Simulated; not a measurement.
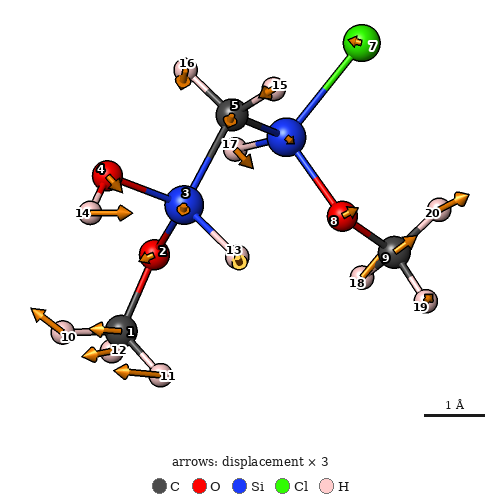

This is a relaxation of C₃H₁₁ClO₃Si₂. The starting structure is drawn; orange arrows show the displacements, 3 times their true length. The two geometries are superimposed by the best rigid fit.

The picture is a ball-and-stick view, seen at a tilt.

The start comes from PBE-D4/def2-SVP.

Method: RKS PBE0-D4/def2-TZVP. Settings: force threshold 0.005 eV/Å; at most 150 steps.

Q: What happened in the run?

A: The energy falls by 0.159 eV in 19 geometry steps. Largest force component: 0.94 eV/Å at the start, 0.0031 eV/Å at the end. An H atom moves most after the best rigid fit: 0.30 Å. Largest moves by element: H 0.30 Å, C 0.20 Å, O 0.14 Å, Si 0.10 Å, Cl 0.09 Å. Some distances before and after: O–Si 1.683 → 1.638 Å, Cl–Si 2.101 → 2.071 Å, C–Si 1.866 → 1.844 Å, C–H 1.116 → 1.097 Å.

The PBE0-D4/def2-TZVP relaxation behind this (20 atoms in its input) took 34 s of wall time on one NVIDIA H100 GPU, with 4 threads (processor not recorded). The GPU was shared with other jobs. The program was a development build.
